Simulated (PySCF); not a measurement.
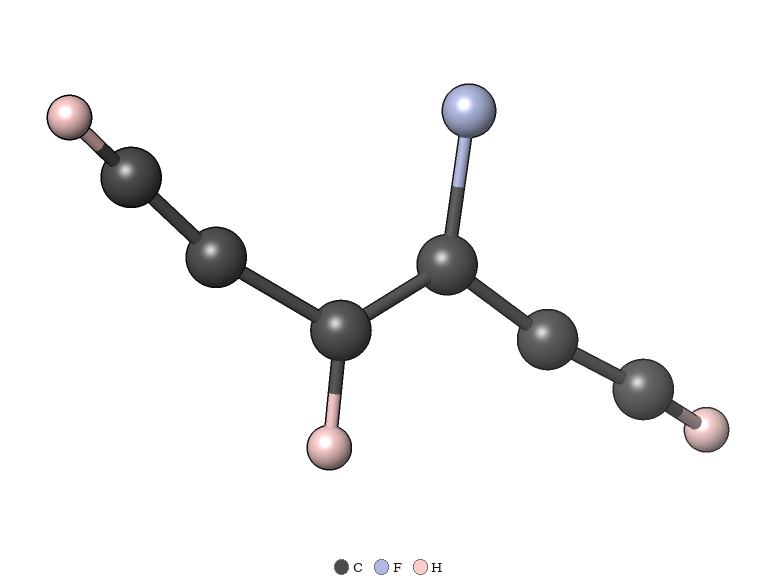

Geometry: a frame of a GFN2-xTB molecular-dynamics simulation, not a minimum. Level of theory: PBE0/pcSseg-1, gas phase (PySCF 2.14.0).

Computed properties:

The species is C6H3F (`C#C/C=C(\F)C#C`).
- dipole moment: 1.84 D
- HOMO energy (Kohn–Sham orbital): −7.18 eV
- LUMO energy (Kohn–Sham orbital): −2.23 eV
- HOMO–LUMO gap: 4.95 eV

The PBE0/pcSseg-1 NMR shielding run behind this (10 atoms in its input) took 25 s (wall time) on one thread (processor not recorded).
